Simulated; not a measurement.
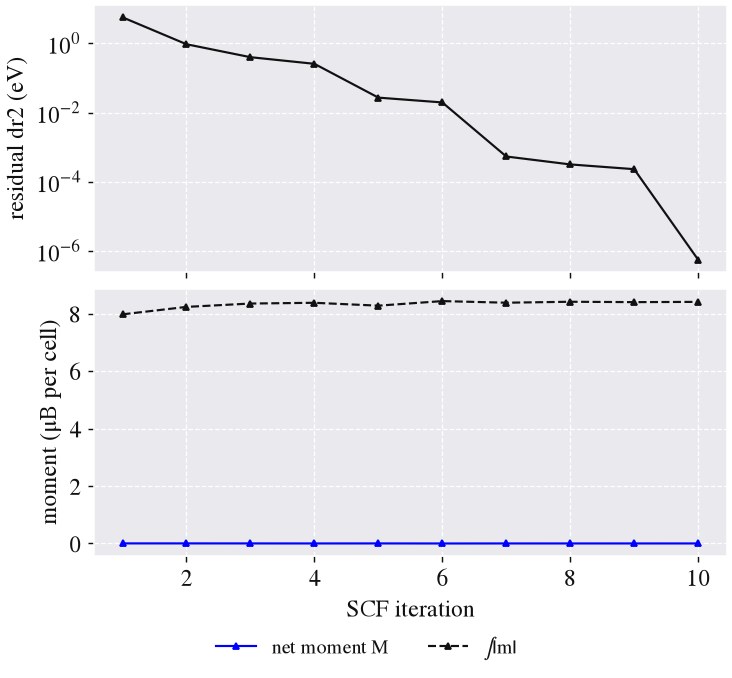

The plot shows the SCF iterations of a calculation: density residual dr2, magnetic moments. dr2 is the charge part; the magnetisation has a residual of its own.

Program: an electronic-structure code.

```
crystal:
  lattice:
    - [4.0053805847, -1.8893154352, -0.0246863724]
    - [4.0053805847, 1.8893154352, -0.0246863724]
    - [-3.9784168969, 0.0, 4.0320241183]
  atoms:
    - { symbol: Mn, position: [0.2957539868, 0.2957539868, 0.3830899262], spin: 2.17 }
    - { symbol: Mn, position: [0.0873698932, 0.0873698932, 0.7915352575], spin: -2.17 }
    - { symbol: Mn, position: [0.7042460132, 0.7042460132, 0.6169100738], spin: 2.17 }
    - { symbol: Mn, position: [0.9126301068, 0.9126301068, 0.2084647425], spin: -2.17 }
    - { symbol: Ga, position: [0.5, 0.5, 0.0] }
basis:
  ecutwfc: 420
kpoints:
  mp_grid: { grid: [12, 12, 10] }
hamiltonian:
  xc: pbe
scf:
  occupations: { method: gaussian, width: 0.1 }
output:
  forces: true
  stress: true
  eigenvalues: true
  populations: true
magnetization:
  spin_polarized: true
relax:
  adjacent_minimum: "off"
  f_tol: 0.01
  max_steps: 80
  cell: { stress_tol: 0.05 }
```

Run as:
```bash
dft run input.yaml --threads 4 --pin off --max-ram 8192MiB --backend cpu --events-out ev --progress --plain --runs-dir out
```

Did the calculation converge?

Answer. It did not finish: the time limit cut it off after 10 iterations. The residual is still falling at the last step (down to 6 × 10⁻⁷).

Read the residual at the first and at the last step drawn.

Answer. It starts near 6 and ends near 6 × 10⁻⁷ eV.

How do the moments develop?

Answer. The net moment stays at 0.00 μB per cell, though in an unconverged run this needn't be final.

Run time: the PBE cell relaxation behind this (5 atoms in its input) was stopped at its time limit after 37 s of wall time on 4 threads of Intel Xeon Platinum 8259CL (Skylake/Cascade Lake), with a peak memory of 1.8 GiB. The host was shared, and the program was a development build.
